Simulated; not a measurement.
# La on Ti(0001): change of the work function, part 2 of 5

Wanted: Δφ(θ) for La/Ti(0001), starting from the top site.

Plane-wave DFT, PBE, built-in PAW.

So far, work function, upper face (eV): step 2 (the clean slab) 4.37.

### 3. The covered slab, k-mesh 4×4×1, coverage 0.111 ML

System of this step: La/Ti(0001). The cell holds 37 atoms: 36 Ti and 1 La. Cell: a = 8.850 Å, b = 8.850 Å, c = 28.775 Å, α = 90.0°, β = 90.0°, γ = 60.0°. Vacuum lies along c.

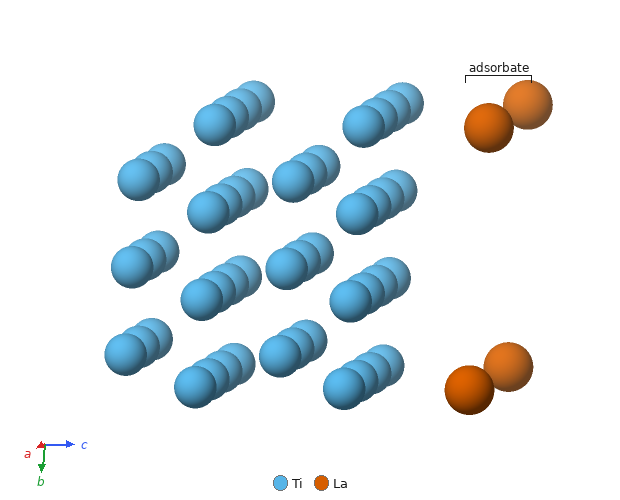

The cell of this step (titanium blue, lanthanum orange). Some periodic images of atoms are drawn too.

The clean slab as it ended is repeated in the plane and the adsorbate is set on one face; the cell's size fixes the coverage, and the k-mesh shrinks with it to keep the sampling density about even. Adsorbate and upper layers relax, since the dipole depends on the height.

Contents of input.yaml:

```yaml
crystal:
  lattice:
    - [8.8500000001, 0.0, 0.0]
    - [4.425, 7.6643248235, 0.0]
    - [0.0, 0.0, 28.7747788335]
  atoms:
    - { symbol: Ti, position: [0.2222222222, 0.2222222222, 0.312773907] }
    - { symbol: Ti, position: [0.0, 0.0, 0.3941750539] }
    - { symbol: Ti, position: [0.2222222222, 0.2222222222, 0.4779395189] }
    - { symbol: Ti, position: [0.0, 0.0, 0.5533067318] }
    - { symbol: Ti, position: [0.2222222222, 0.5555555556, 0.312773907] }
    - { symbol: Ti, position: [0.0, 0.3333333333, 0.3941750539] }
    - { symbol: Ti, position: [0.2222222222, 0.5555555556, 0.4779395189] }
    - { symbol: Ti, position: [0.0, 0.3333333333, 0.5533067318] }
    - { symbol: Ti, position: [0.2222222222, 0.8888888889, 0.312773907] }
    - { symbol: Ti, position: [0.0, 0.6666666667, 0.3941750539] }
    - { symbol: Ti, position: [0.2222222222, 0.8888888889, 0.4779395189] }
    - { symbol: Ti, position: [0.0, 0.6666666667, 0.5533067318] }
    - { symbol: Ti, position: [0.5555555556, 0.2222222222, 0.312773907] }
    - { symbol: Ti, position: [0.3333333333, 0.0, 0.3941750539] }
    - { symbol: Ti, position: [0.5555555556, 0.2222222222, 0.4779395189] }
    - { symbol: Ti, position: [0.3333333333, 0.0, 0.5533067318] }
    - { symbol: Ti, position: [0.5555555556, 0.5555555556, 0.312773907] }
    - { symbol: Ti, position: [0.3333333333, 0.3333333333, 0.3941750539] }
    - { symbol: Ti, position: [0.5555555556, 0.5555555556, 0.4779395189] }
    - { symbol: Ti, position: [0.3333333333, 0.3333333333, 0.5533067318] }
    - { symbol: Ti, position: [0.5555555556, 0.8888888889, 0.312773907] }
    - { symbol: Ti, position: [0.3333333333, 0.6666666667, 0.3941750539] }
    - { symbol: Ti, position: [0.5555555556, 0.8888888889, 0.4779395189] }
    - { symbol: Ti, position: [0.3333333333, 0.6666666667, 0.5533067318] }
    - { symbol: Ti, position: [0.8888888889, 0.2222222222, 0.312773907] }
    - { symbol: Ti, position: [0.6666666667, 0.0, 0.3941750539] }
    - { symbol: Ti, position: [0.8888888889, 0.2222222222, 0.4779395189] }
    - { symbol: Ti, position: [0.6666666667, 0.0, 0.5533067318] }
    - { symbol: Ti, position: [0.8888888889, 0.5555555556, 0.312773907] }
    - { symbol: Ti, position: [0.6666666667, 0.3333333333, 0.3941750539] }
    - { symbol: Ti, position: [0.8888888889, 0.5555555556, 0.4779395189] }
    - { symbol: Ti, position: [0.6666666667, 0.3333333333, 0.5533067318] }
    - { symbol: Ti, position: [0.8888888889, 0.8888888889, 0.312773907] }
    - { symbol: Ti, position: [0.6666666667, 0.6666666667, 0.3941750539] }
    - { symbol: Ti, position: [0.8888888889, 0.8888888889, 0.4779395189] }
    - { symbol: Ti, position: [0.6666666667, 0.6666666667, 0.5533067318] }
    - { symbol: La, position: [0.0, 0.0, 0.687226093] }
kpoints:
  mp_grid: { grid: [4, 4, 1] }
hamiltonian:
  xc: pbe
scf:
  occupations: { method: fermi_dirac, width: 0.1 }
  convergence: { dr2_threshold: 1.0e-08 }
efield:
  axis: 3
  dipole_correction: true
  ramp_position: 0.97
  ramp_width: 0.06
relax:
  f_tol: 0.02
  max_steps: 60
  constraints:
    - { sites: [0, 1, 4, 5, 8, 9, 12, 13, 16, 17, 20, 21, 24, 25, 28, 29, 32, 33] }
output:
  bader: true
  write_potential: true
  write_density: true
  volumetric_format: npy
```

Run with:

```sh
$ dft run input.yaml --threads 4 --pin off --max-ram 12288MiB --backend cpu --events-out ev --progress --plain --runs-dir out
```

Numbers of over 12 decimals in the logs are rounded to 6 here.

Log:

```text
[...]
Crystal: 37 atoms, lattice volume = 1951.772 Å³
Basis set: ecut = 420 eV, 38131 PW (Γ), exchange–correlation on 120×120×400 points (8 copies of the dense FFT grid, shifted against one another)
Bands: 266, of which v1, the nominal top of the filled ones, is band 222 counted from 1 (221 counted from 0)
Symmetry: 6 space group operations
[...]
k-points: 4 of 16 (time reversal used)
[...]
SCF iter   1: F=—  HF=-96220.528004 eV  |F-HF|=—  |Δ(HF+E_count)|=         —  Δρ=1.91e-2  dr2=7.20e1  ethr=1.77e-3  p=0.759 e·Å  D=7.04e-2 V/Å  ΔV_dip=-2.03 eV  dr2_dipole=3.99e1  V_vac-E_F(+/−)=2.12/4.15 eV  ⟨swp⟩=11.2  Hψ=5383  notcnv=0
[...]
SCF iter  17: F=-96220.162028 eV  HF=-96220.162028 eV  |F-HF|=5.33e-9  |Δ(HF+E_count)|=   5.15e-9  Δρ=3.87e-7  dr2=7.25e-9  ethr=2.26e-12  p=0.719 e·Å  D=6.67e-2 V/Å  ΔV_dip=-1.92 eV  dr2_dipole=8.20e-10  V_vac-E_F(+/−)=2.49/4.41 eV  ⟨swp⟩=17.2  Hψ=12703  notcnv=0
SCF 1 converged in 17 iterations: F = -96220.162028 eV  dr2 = 7.25e-9
[...]
relax step   1: F+E_penalty+E_count = -96220.16202844 eV  Δ(F+E_penalty+E_count) = +0.000e0 eV  max|allowed force component| = 2.086e0 eV/Å  Δτ_max = 0.0000 Å  (17 SCF iters, accepted)
[...]
SCF iter  12: F=-96220.639065 eV  HF=-96220.639065 eV  |F-HF|=1.22e-9  |Δ(HF+E_count)|=   1.10e-8  Δρ=2.64e-7  dr2=1.87e-9  ethr=2.26e-12  p=0.744 e·Å  D=6.90e-2 V/Å  ΔV_dip=-1.99 eV  dr2_dipole=3.36e-12  V_vac-E_F(+/−)=2.43/4.41 eV  ⟨swp⟩=12.0  Hψ=7262  notcnv=0
SCF 2 converged in 12 iterations: F = -96220.639065 eV  dr2 = 1.87e-9
[...]
relax step   2: F+E_penalty+E_count = -96220.63906451 eV  Δ(F+E_penalty+E_count) = -4.770e-1 eV  max|allowed force component| = 2.285e0 eV/Å  Δτ_max = 0.1948 Å  (12 SCF iters, accepted)
SCF iter   1: F=—  HF=-96221.143607 eV  |F-HF|=—  |Δ(HF+E_count)|=         —  Δρ=2.63e-3  dr2=7.38e-1  ethr=1.21e-3  p=0.744 e·Å  D=6.90e-2 V/Å  ΔV_dip=-1.99 eV  dr2_dipole=1.46e-2  V_vac-E_F(+/−)=2.43/4.41 eV  ⟨swp⟩=3.0  Hψ=1744  notcnv=0
[...]
SCF iter  11: F=-96221.114642 eV  HF=-96221.114642 eV  |F-HF|=4.60e-9  |Δ(HF+E_count)|=   2.31e-8  Δρ=3.47e-7  dr2=5.72e-9  ethr=2.26e-12  p=0.751 e·Å  D=6.97e-2 V/Å  ΔV_dip=-2.00 eV  dr2_dipole=1.09e-9  V_vac-E_F(+/−)=2.41/4.41 eV  ⟨swp⟩=17.2  Hψ=12043  notcnv=0
SCF 3 converged in 11 iterations: F = -96221.114642 eV  dr2 = 5.72e-9
relax step   3: F+E_penalty+E_count = -96221.11464236 eV  Δ(F+E_penalty+E_count) = -4.756e-1 eV  max|allowed force component| = 2.370e0 eV/Å  Δτ_max = 0.1948 Å  (11 SCF iters, accepted)
[...]
relax step   4: F+E_penalty+E_count = -96221.58621359 eV  Δ(F+E_penalty+E_count) = -4.716e-1 eV  max|allowed force component| = 2.332e0 eV/Å  Δτ_max = 0.1948 Å  (11 SCF iters, accepted)
[...]
relax step   5: F+E_penalty+E_count = -96222.06138868 eV  Δ(F+E_penalty+E_count) = -4.752e-1 eV  max|allowed force component| = 2.008e0 eV/Å  Δτ_max = 0.1979 Å  (11 SCF iters, accepted)
[...]
relax step   6: F+E_penalty+E_count = -96222.43868085 eV  Δ(F+E_penalty+E_count) = -3.773e-1 eV  max|allowed force component| = 1.520e0 eV/Å  Δτ_max = 0.1998 Å  (10 SCF iters, accepted)
[...]
relax step   7: F+E_penalty+E_count = -96222.70468978 eV  Δ(F+E_penalty+E_count) = -2.660e-1 eV  max|allowed force component| = 8.480e-1 eV/Å  Δτ_max = 0.1989 Å  (10 SCF iters, accepted)
[...]
relax step   8: F+E_penalty+E_count = -96222.85719470 eV  Δ(F+E_penalty+E_count) = -1.525e-1 eV  max|allowed force component| = 2.309e-1 eV/Å  Δτ_max = 0.1927 Å  (10 SCF iters, accepted)
[...]
relax step   9: F+E_penalty+E_count = -96222.88156987 eV  Δ(F+E_penalty+E_count) = -2.438e-2 eV  max|allowed force component| = 1.799e-1 eV/Å  Δτ_max = 0.0559 Å  (10 SCF iters, accepted)
SCF iter   1: F=—  HF=-96222.943258 eV  |F-HF|=—  |Δ(HF+E_count)|=         —  Δρ=3.26e-3  dr2=2.05e0  ethr=1.32e-3  p=0.554 e·Å  D=5.14e-2 V/Å  ΔV_dip=-1.48 eV  dr2_dipole=2.17e-1  V_vac-E_F(+/−)=2.94/4.42 eV  ⟨swp⟩=5.2  Hψ=1921  notcnv=0
[...]
SCF iter  10: F=-96222.895083 eV  HF=-96222.895083 eV  |F-HF|=1.88e-9  |Δ(HF+E_count)|=   2.84e-8  Δρ=2.39e-7  dr2=3.17e-9  ethr=2.26e-12  p=0.546 e·Å  D=5.06e-2 V/Å  ΔV_dip=-1.46 eV  dr2_dipole=3.93e-10  V_vac-E_F(+/−)=2.96/4.41 eV  ⟨swp⟩=21.5  Hψ=9647  notcnv=0
SCF 10 converged in 10 iterations: F = -96222.895083 eV  dr2 = 3.17e-9
relax step  10: F+E_penalty+E_count = -96222.89508319 eV  Δ(F+E_penalty+E_count) = -1.351e-2 eV  max|allowed force component| = 1.745e-2 eV/Å  Δτ_max = 0.0726 Å  (10 SCF iters, accepted)
NSCF: frozen V_eff on 4 k-points
[...]
WARN: The output density's exchange-correlation potential varies sharply where the density is thin. Do not read a vacuum level from v_tot or v_xc, or from such a field of the output density. On a cell that repeats whose density bears no net charge and no dipole along the vacuum's axis use v_es (v_loc + v_h of the components); under efield.dipole_correction with no amplitude use v_es + v_field, which holds any externa [...]
SCF converged after 10 iterations
Free energy (F): -96222.895083 eV
[...]
Internal energy: -96220.664007 eV  (E = F + TS)
E sigma→0 (E₀):  -96221.779545 eV
Entropy (-TS):   -2.231076 eV (-60.299 meV/atom)
Fermi energy:    2.186490 eV
Dipole field:    D = 0.050600 V/Å  (p = 0.545785 e·Å, saw-weighted, corrected)
Work function:   Φ+ = 2.9588 eV   Φ− = 4.4149 eV
[...]
--- Forces (eV/Å), atoms counted from 1 ---
  atom   1  Ti     0.00294607     0.00170092     0.61543651
  atom   2  Ti     0.00000000     0.00000000    -0.67424068
  atom   3  Ti     0.00131608     0.00075984     0.00793146
  atom   4  Ti    -0.00000000     0.00000000    -0.01072320
  atom   5  Ti     0.00000000    -0.00340183     0.61543651
  atom   6  Ti     0.10232910     0.03758415    -0.63465643
  atom   7  Ti     0.00000000    -0.00151967     0.00793146
  atom   8  Ti     0.00149417    -0.01488220    -0.00471879
  atom   9  Ti    -0.03106372     0.01793465     0.55344047
  atom  10  Ti     0.01861572    -0.10741167    -0.63465643
  atom  11  Ti    -0.00462119     0.00266805     0.01490456
  atom  12  Ti     0.01363545     0.00614711    -0.00471879
  atom  13  Ti    -0.00294607     0.00170092     0.61543651
  atom  14  Ti     0.08371338     0.06982753    -0.63465643
  atom  15  Ti    -0.00131608     0.00075984     0.00793146
  atom  16  Ti    -0.01214127     0.00873509    -0.00471879
  atom  17  Ti     0.01229206     0.00709682     0.61142722
  atom  18  Ti     0.00000000     0.00000000    -0.53274037
  atom  19  Ti     0.00220668     0.00127403     0.00955914
  atom  20  Ti    -0.00000000     0.00000000    -0.00368742
  atom  21  Ti     0.00000000    -0.01419365     0.61142722
  atom  22  Ti    -0.01861572    -0.10741167    -0.63465643
  atom  23  Ti     0.00000000    -0.00254805     0.00955914
  atom  24  Ti    -0.01363545     0.00614711    -0.00471879
  atom  25  Ti     0.00000000    -0.03586930     0.55344047
  atom  26  Ti    -0.08371338     0.06982753    -0.63465643
  atom  27  Ti     0.00000000    -0.00533610     0.01490456
  atom  28  Ti     0.01214127     0.00873509    -0.00471879
  atom  29  Ti    -0.01229206     0.00709682     0.61142722
  atom  30  Ti    -0.10232910     0.03758415    -0.63465643
  atom  31  Ti    -0.00220668     0.00127403     0.00955914
  atom  32  Ti    -0.00149417    -0.01488220    -0.00471879
  atom  33  Ti     0.03106372     0.01793465     0.55344047
  atom  34  Ti    -0.00000000     0.00000000    -0.36677335
  atom  35  Ti     0.00462119     0.00266805     0.01490456
  atom  36  Ti    -0.00000000     0.00000000    -0.01745322
  atom  37  La     0.00000000    -0.00000000     0.00380054
  max |Σ_I F_I| component: 2.90e-5 eV/Å
--- Band table (eV) ---
  k-point 0: bands = [... 218 lower, 2.1996, 2.2184, 2.2219, 2.2219, 2.2461, 2.2461, 2.2816, 2.2883, ... 40 higher]
  k-point 1: bands = [... 218 lower, 2.1409, 2.1473, 2.1540, 2.2091, 2.2325, 2.2363, 2.2675, 2.2971, ... 40 higher]
  k-point 2: bands = [... 218 lower, 2.1111, 2.1706, 2.1726, 2.1964, 2.1993, 2.2653, 2.2944, 2.2946, ... 40 higher]
  k-point 3: bands = [... 218 lower, 2.0926, 2.1240, 2.1585, 2.1898, 2.2205, 2.2314, 2.2500, 2.3147, ... 40 higher]
--- Relaxed structure (10 steps of the walk, 10 accepted, 0 SCFs on fresh bases) ---
  F+E_penalty+E_count = -96222.89508319 eV   max|allowed force component| = 1.745e-2 eV/Å
  atoms:
    - { symbol: Ti, position: [0.222222, 0.222222, 0.312773907] }
    - { symbol: Ti, position: [0, 0, 0.394175] }
    - { symbol: Ti, position: [0.219049, 0.219049, 0.478793] }
    - { symbol: Ti, position: [-1.9495332009762036e-19, 7.275756919085001e-19, 0.542833] }
    - { symbol: Ti, position: [0.222222, 0.555556, 0.312773907] }
    - { symbol: Ti, position: [0.0, 0.3333333333, 0.394175] }
    - { symbol: Ti, position: [0.219049, 0.561902, 0.478793] }
    - { symbol: Ti, position: [-0.00247896, 0.324731, 0.555448] }
    - { symbol: Ti, position: [0.222222, 0.888889, 0.312773907] }
    - { symbol: Ti, position: [0.0, 0.6666666667, 0.394175] }
    - { symbol: Ti, position: [0.233914, 0.883043, 0.474306] }
    - { symbol: Ti, position: [-0.00247896, 0.677748, 0.555448] }
    - { symbol: Ti, position: [0.555556, 0.2222222222, 0.312773907] }
    - { symbol: Ti, position: [0.333333, -1.6503315231684076e-17, 0.394175] }
    - { symbol: Ti, position: [0.561902, 0.219049, 0.478793] }
    - { symbol: Ti, position: [0.324731, -0.00247896, 0.555448] }
    - { symbol: Ti, position: [0.555556, 0.555556, 0.312773907] }
    - { symbol: Ti, position: [0.333333, 0.333333, 0.394175] }
    - { symbol: Ti, position: [0.554385, 0.554385, 0.479363] }
    - { symbol: Ti, position: [0.333333, 0.333333, 0.553286] }
    - { symbol: Ti, position: [0.555556, 0.888889, 0.312773907] }
    - { symbol: Ti, position: [0.333333, 0.6666666667, 0.394175] }
    - { symbol: Ti, position: [0.554385, 0.891230, 0.479363] }
    - { symbol: Ti, position: [0.324731, 0.677748, 0.555448] }
    - { symbol: Ti, position: [0.8888888889, 0.222222, 0.312773907] }
    - { symbol: Ti, position: [0.666667, -1.6503315231482128e-17, 0.394175] }
    - { symbol: Ti, position: [0.883043, 0.233914, 0.474306] }
    - { symbol: Ti, position: [0.677748, -0.00247896, 0.555448] }
    - { symbol: Ti, position: [0.888889, 0.555556, 0.312773907] }
    - { symbol: Ti, position: [0.6666666667, 0.3333333333, 0.394175] }
    - { symbol: Ti, position: [0.891230, 0.554385, 0.479363] }
    - { symbol: Ti, position: [0.677748, 0.324731, 0.555448] }
    - { symbol: Ti, position: [0.888889, 0.888889, 0.312773907] }
    - { symbol: Ti, position: [0.666667, 0.666667, 0.394175] }
    - { symbol: Ti, position: [0.883043, 0.883043, 0.474306] }
    - { symbol: Ti, position: [0.666667, 0.666667, 0.556025] }
    - { symbol: La, position: [-9.669235626807073e-19, 3.608607859248804e-18, 0.635281] }
--- Bader charges: 37 sites ---
  site symbol  charge [e]  shift [e]
     0     Ti     -0.0571     0.0000
     1     Ti      0.1407     0.0000
     2     Ti      0.1545     0.0000
     3     Ti     -0.5017     0.0004
     4     Ti     -0.0572     0.0000
     5     Ti      0.0466     0.0000
     6     Ti      0.1545     0.0000
     7     Ti     -0.1008     0.0000
     8     Ti     -0.0596     0.0000
     9     Ti      0.0474     0.0000
    10     Ti      0.0336     0.0000
    11     Ti     -0.1008     0.0000
    12     Ti     -0.0572     0.0000
    13     Ti      0.0466     0.0000
    14     Ti      0.1545     0.0000
    15     Ti     -0.1008     0.0000
    16     Ti     -0.0538     0.0000
    17     Ti      0.0375     0.0000
    18     Ti      0.1059     0.0000
    19     Ti     -0.1403     0.0000
    20     Ti     -0.0538     0.0000
    21     Ti      0.0458     0.0000
    22     Ti      0.1059     0.0000
    23     Ti     -0.1008     0.0000
    24     Ti     -0.0596     0.0000
    25     Ti      0.0475     0.0000
    26     Ti      0.0337     0.0000
    27     Ti     -0.1008     0.0000
    28     Ti     -0.0538     0.0000
    29     Ti      0.0457     0.0000
    30     Ti      0.1059     0.0000
    31     Ti     -0.1008     0.0000
    32     Ti     -0.0596     0.0000
    33     Ti      0.0521     0.0000
    34     Ti      0.0337     0.0000
    35     Ti     -0.2440     0.0000
    36     La      0.6106     0.0004
  estimated error of the sums over rays = 8.3e-4 e
```

It took 27 min on 4 threads of Arm Neoverse V2, shared host; peak memory 8.5 GiB.

Step by step:

```tsv
step	energy less that of the first step (eV)	largest force component (eV/Å)
1	0.0000	2.0863
2	-0.4770	2.2852
3	-0.9526	2.3705
4	-1.4242	2.3316
5	-1.8994	2.0082
6	-2.2767	1.5199
7	-2.5427	0.8480
8	-2.6952	0.2309
9	-2.7195	0.1799
10	-2.7331	0.0175
```

Forces are held to the 6 operations that the run works with; a distortion that breaks them can't arise in this run.

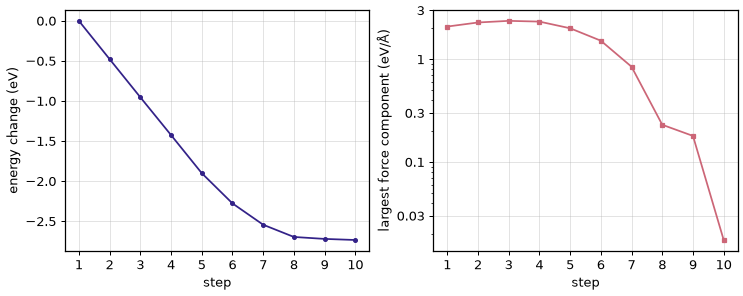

Energy and largest force along the relaxation.

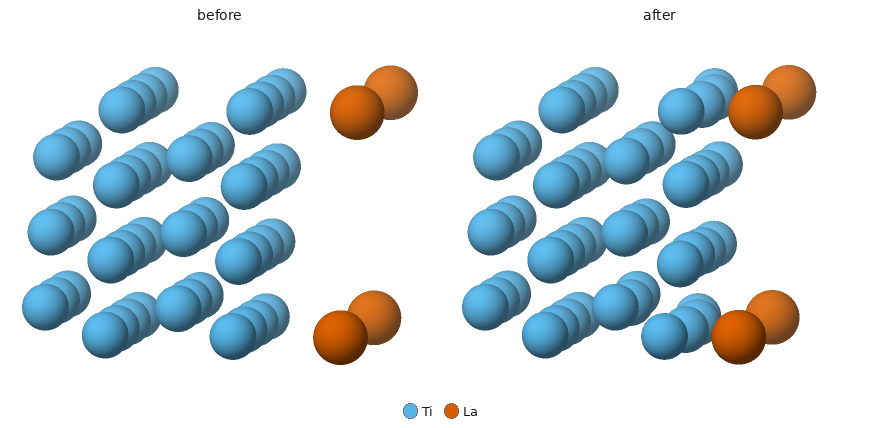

The structure before and after the relaxation, drawn at the same scale.

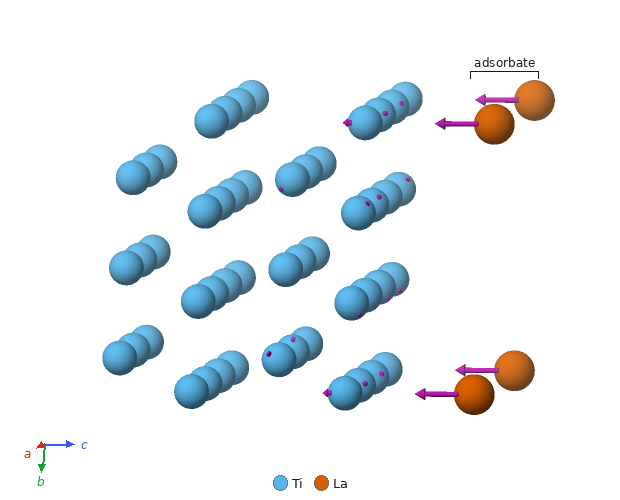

Displacements in the relaxation, scaled; the longest in the cell stands for 1.49 Å. Some periodic images of atoms are drawn too.

The atoms that moved most (Å):

```tsv
atom	dx	dy	dz	length
La37	0.000	0.000	-1.495	1.495
Ti4	0.000	0.000	-0.301	0.301
Ti11	0.078	-0.045	-0.105	0.138
Ti35	-0.078	-0.045	-0.105	0.138
Ti27	0.000	0.090	-0.105	0.138
Ti32	0.060	-0.066	0.062	0.108
Ti12	0.027	0.085	0.062	0.108
Ti8	-0.060	-0.066	0.062	0.108
```

Final coordinates:

```cif
data_structure
_symmetry_space_group_name_H-M 'P 1'
_symmetry_Int_Tables_number 1
_cell_length_a 8.8500
_cell_length_b 8.8500
_cell_length_c 28.7748
_cell_angle_alpha 90.000
_cell_angle_beta 90.000
_cell_angle_gamma 60.000
_cell_volume 1951.77
loop_
_atom_site_label
_atom_site_type_symbol
_atom_site_fract_x
_atom_site_fract_y
_atom_site_fract_z
_atom_site_occupancy
Ti1 Ti 0.22222 0.22222 0.31277 1
Ti2 Ti 0.00000 0.00000 0.39418 1
Ti3 Ti 0.21905 0.21905 0.47879 1
Ti4 Ti 0.00000 0.00000 0.54283 1
Ti5 Ti 0.22222 0.55556 0.31277 1
Ti6 Ti 0.00000 0.33333 0.39418 1
Ti7 Ti 0.21905 0.56190 0.47879 1
Ti8 Ti 0.99752 0.32473 0.55545 1
Ti9 Ti 0.22222 0.88889 0.31277 1
Ti10 Ti 0.00000 0.66667 0.39418 1
Ti11 Ti 0.23391 0.88304 0.47431 1
Ti12 Ti 0.99752 0.67775 0.55545 1
Ti13 Ti 0.55556 0.22222 0.31277 1
Ti14 Ti 0.33333 0.00000 0.39418 1
Ti15 Ti 0.56190 0.21905 0.47879 1
Ti16 Ti 0.32473 0.99752 0.55545 1
Ti17 Ti 0.55556 0.55556 0.31277 1
Ti18 Ti 0.33333 0.33333 0.39418 1
Ti19 Ti 0.55439 0.55439 0.47936 1
Ti20 Ti 0.33333 0.33333 0.55329 1
Ti21 Ti 0.55556 0.88889 0.31277 1
Ti22 Ti 0.33333 0.66667 0.39418 1
Ti23 Ti 0.55439 0.89123 0.47936 1
Ti24 Ti 0.32473 0.67775 0.55545 1
Ti25 Ti 0.88889 0.22222 0.31277 1
Ti26 Ti 0.66667 0.00000 0.39418 1
Ti27 Ti 0.88304 0.23391 0.47431 1
Ti28 Ti 0.67775 0.99752 0.55545 1
Ti29 Ti 0.88889 0.55556 0.31277 1
Ti30 Ti 0.66667 0.33333 0.39418 1
Ti31 Ti 0.89123 0.55439 0.47936 1
Ti32 Ti 0.67775 0.32473 0.55545 1
Ti33 Ti 0.88889 0.88889 0.31277 1
Ti34 Ti 0.66667 0.66667 0.39418 1
Ti35 Ti 0.88304 0.88304 0.47431 1
Ti36 Ti 0.66667 0.66667 0.55602 1
La37 La 0.00000 0.00000 0.63528 1
```

This step gave:

```
energy at zero smearing        : -96221.7795 eV
work function, upper face      : 2.959 eV
work function, lower face      : 4.415 eV
dipole along the normal        : 0.5458 e·Å
step between the vacuum levels : -1.456 eV
```

Running mean over 2.342 Å of the planar mean; the ramp of the sawtooth is left out. Table of electron's electrostatic potential energy less the Fermi level by z:

```tsv
z (Å)	electron's electrostatic potential energy less the Fermi level (eV)
4	4.41
5	4.40
6	4.23
7	2.88
8	-3.13
9	-6.74
10	-6.59
11	-6.58
12	-6.44
13	-6.37
14	-6.91
15	-7.43
16	-6.70
17	-3.52
18	0.770
19	1.63
20	2.54
21	2.90
22	2.95
23	2.96
24	2.96
25	2.96
```

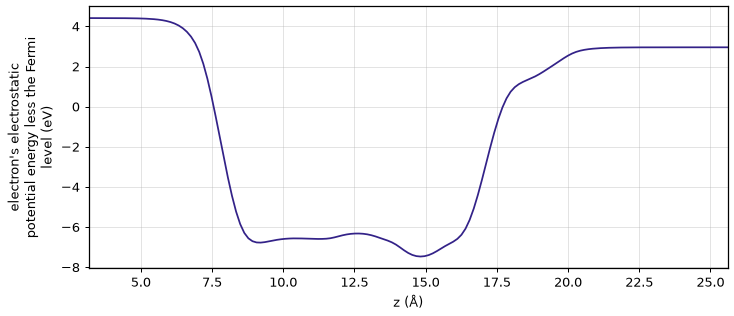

Electron's electrostatic potential energy less the Fermi level, plotted against z.

The relaxation took 10 steps and lowered the energy by 2.7 eV; the largest force on the free atoms ends at 0.017 eV/Å.

The covered face has 2.96 eV, -1.41 eV against the clean one; the bare back face has moved by -0.01 eV, a measure of how thin the slab is.

(Part 2 of 5 ends here.)

[Logs are printed without paths, hosts, clocks, repeated set-up lines and the standing remarks that a program may print on its own settings, such as how far it seeks lower states.]

[Hosts, paths, dates, database ids (printed as entryN), source tags and the programs' standing remarks are cut or masked in the printed files.]

[Maps of the electrostatic potential energy from the program leave out the sawtooth potential of an applied field or a dipole correction, so their vacuum need not be flat; planar profiles and work functions include it.]
